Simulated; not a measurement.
## BiB (model cell, started as zinc blende): vibrational entropy S against temperature, fitted and tested on a withheld row

The structure was built from a prototype and need not be the compound's stable phase.

System: BiB (model cell, started as zinc blende), 1 B and 1 Bi in the cell, space group F-43m. Cell as run: a = 3.858, b = 3.858, c = 3.858 Å, angles 60.0, 60.0, 60.0°, 2 atoms. From the study “BiB (model cell, started as zinc blende): phonons and vibrational spectra”.

Method: DFT PBEsol, scalar-relativistic, plane waves, PAW. Settings shared by all rows: cutoff 420 eV, 20×20×20 k-mesh, 4×4×4 q-mesh, fixed occupations. The program's warnings: phonon interpolation lacks quadrupole term. Without the field, the optical modes at Γ form one degenerate level at 530 cm⁻¹. With the macroscopic field of the longitudinal modes the top of the zone-centre spectrum lies at 538 cm⁻¹, against 530 cm⁻¹ without it. The tensors are the static, non-resonant ones, while 532 nm light (2.33 eV) lies above the computed gap.

Harmonic thermodynamic functions per atom, from the density of states. Interpolated from a 4×4×4 q mesh.

Results; the value marked ? is withheld:

| temperature (K) | vibrational entropy S (J/mol-atom/K) |
| --- | --- |
| 0 | 0.00 |
| 50 | 3.82 |
| 100 | 10.07 |
| 200 | 19.34 |
| 300 | 26.70 |
| 400 | 32.69 |
| 500 | ? |
| 600 | 41.87 |
| 700 | 45.51 |
| 800 | 48.70 |
| 900 | 51.55 |
| 1000 | 54.10 |

Q: Choose a law, fit it, and give the withheld vibrational entropy S (temperature = 500 K).

**Law.** At high temperature the harmonic entropy is S = 3R [ln(T/θ₀) + 1] + b/T², with kθ₀ the geometric mean of ħω, so S − 3R ln T is a straight line in 1/T² (3R = 24.943 J/(mol K), T in K). Only rows from 300 K up are used. In symbols, S − 3R ln T = c0 + c1 (10⁴/T²), with vibrational entropy S in J/mol-atom/K.

**Fit.** Least squares on 7 rows: the means are 0.0371096 for 10⁴/T² and -117.469 for S − 3R ln T; the sums about the means are Sxx = 0.00829651 and Sxy = 0.216014. So c1 = Sxy/Sxx = 26.0367 and c0 = -117.469 − c1 × 0.0371096 = -118.435.

| temperature (K) | 10⁴/T² | S − 3R ln T | computed | fit | computed − fit |
| --- | --- | --- | --- | --- | --- |
| 300 | 0.11111 | -115.5717 | 26.70 | 26.730 | -0.030 |
| 400 | 0.0625 | -116.7575 | 32.69 | 32.640 | 0.050 |
| 600 | 0.027778 | -117.6912 | 41.87 | 41.849 | 0.021 |
| 700 | 0.020408 | -117.8962 | 45.51 | 45.503 | 0.007 |
| 800 | 0.015625 | -118.0369 | 48.70 | 48.709 | -0.009 |
| 900 | 0.012346 | -118.1249 | 51.55 | 51.561 | -0.011 |
| 1000 | 0.01 | -118.2029 | 54.10 | 54.128 | -0.028 |

The intercept is 3R (1 − ln θ₀), so θ₀ = exp(1 − c0/3R) = 314 K, or 218 cm⁻¹.

**Prediction.** At temperature = 500 K, 10⁴/T² = 0.04, the fit gives S − 3R ln T = -117.3935, so the law predicts 37.620 J/mol-atom/K. The computed value is 37.66 J/mol-atom/K, 0.040 above the prediction (0.1 % of it). The row lies between fitted rows, so this is an interpolation.

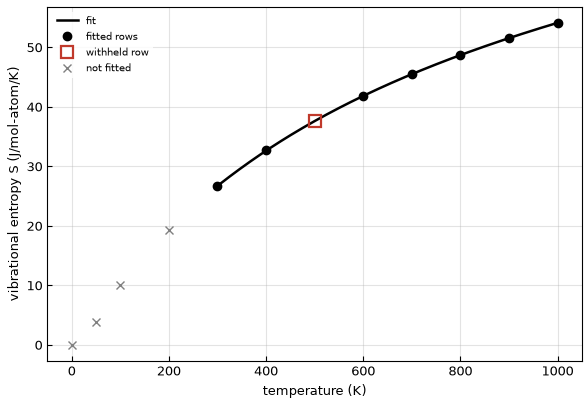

The rows, the fitted law and the withheld row.

Measured cost: 10 min on 4 threads of Intel Xeon 6975P-C (Granite Rapids), shared host (DFPT phonons, PBEsol, BiB, 2 atoms, k-mesh 20×20×20, cutoff 420 eV, q-mesh 4×4×4).

[Hosts, paths, dates, database ids (printed as entryN), source tags and the programs' standing remarks are cut or masked in the printed files.]
